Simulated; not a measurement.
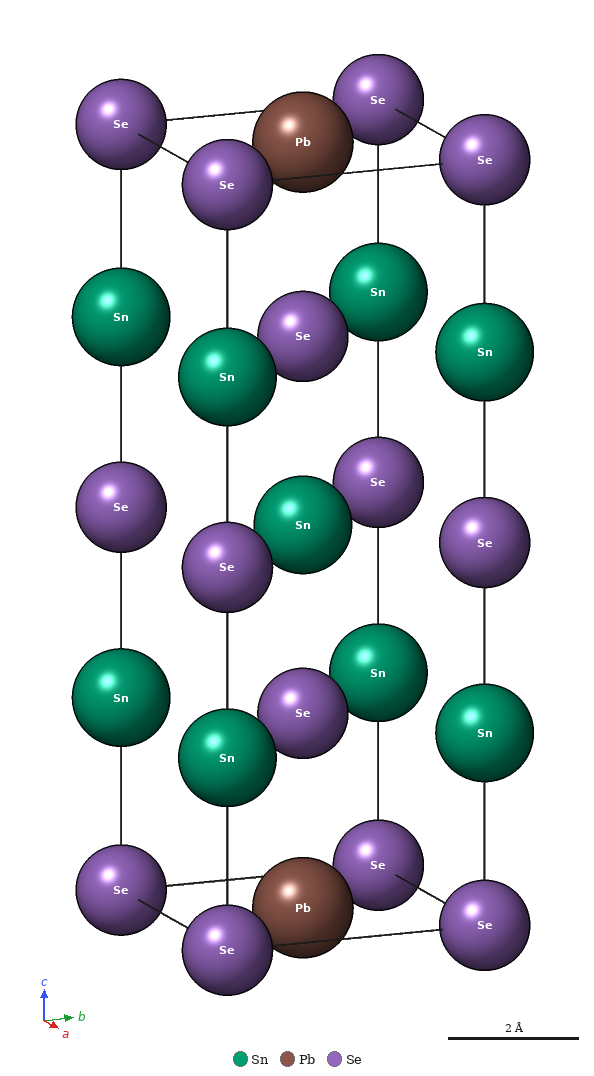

Crystal structure, spheres-only style, seen slightly off an axis. Atoms at the boundary of the simulation cell (the box) are drawn once for each face, edge or corner they touch.

This input was run:
```yaml
crystal:
  lattice:
    - [4.3149047, 0.0, 0.0]
    - [0.0, 4.3149047, 0.0]
    - [0.0, 0.0, 12.2076472]
  atoms:
    - { symbol: Sn, position: [0.0, 0.0, 0.748645] }
    - { symbol: Sn, position: [0.0, 0.0, 0.251355] }
    - { symbol: Sn, position: [0.5, 0.5, 0.5] }
    - { symbol: Pb, position: [0.5, 0.5, 0.0] }
    - { symbol: Se, position: [0.0, 0.0, 0.0] }
    - { symbol: Se, position: [0.5, 0.5, 0.253857] }
    - { symbol: Se, position: [0.0, 0.0, 0.5] }
    - { symbol: Se, position: [0.5, 0.5, 0.746143] }
basis:
  ecutwfc: 500
kpoints:
  mp_grid: { grid: [8, 8, 4] }
  band_path:
    path:
      - [[0.0, 0.0, 0.0], [0.0, 0.5, 0.0], [0.5, 0.5, 0.0], [0.0, 0.0, 0.0], [0.0, 0.0, 0.5], [0.0, 0.5, 0.5], [0.5, 0.5, 0.5], [0.0, 0.0, 0.5]]
      - [[0.0, 0.5, 0.0], [0.0, 0.5, 0.5]]
      - [[0.5, 0.5, 0.0], [0.5, 0.5, 0.5]]
    npoints: 14
hamiltonian:
  xc: r2scan
scf:
  occupations: { method: gaussian, width: 0.01 }
  n_extra_bands: 20
output:
  forces: true
  stress: true
  eigenvalues: true
  populations: true
  dos: { projected: true, de: 0.02, nscf_kmesh: { grid: [10, 10, 5] } }
  bader: true
  write_density: true
  write_potential: true
  elf: true
  volumetric_format: npy
```
Run as:
```sh
dft run input.yaml --threads 4 --pin off --max-ram 8192MiB --backend cpu --events-out ev --progress --plain --runs-dir out
```

Method used: DFT r2SCAN, scalar-relativistic, plane waves, PAW. It ran with cutoff 500 eV, 8×8×4 k-mesh, Gaussian smearing of 0.01 eV, no spin polarisation.

**State the Bader charges by element.**

Sn +0.93 e; Pb +0.95 e; Se -0.93 e.

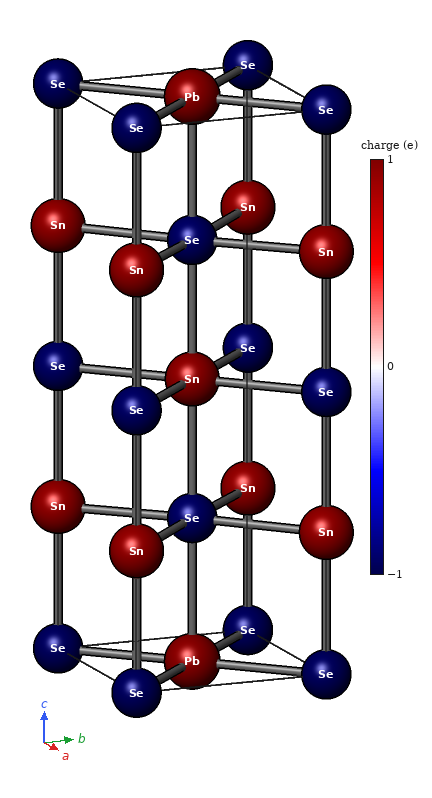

The atoms coloured by those charges.

Starting structure: a structure type filled with these elements by a generator (whether the compound takes this form wasn't checked). Earlier steps of the study, as a rule a relaxation of our own, may have changed the cell and positions, so they can lie some per cent off the listed ones. The program was used for an electronic-structure calculation on it.

The r2SCAN single point behind this (8 atoms in its input) took 67 s (wall time) on 4 threads of Intel Xeon Platinum 8488C (Sapphire Rapids), with a peak memory of 2.3 GiB. The host was shared with other jobs. The program was a development build.
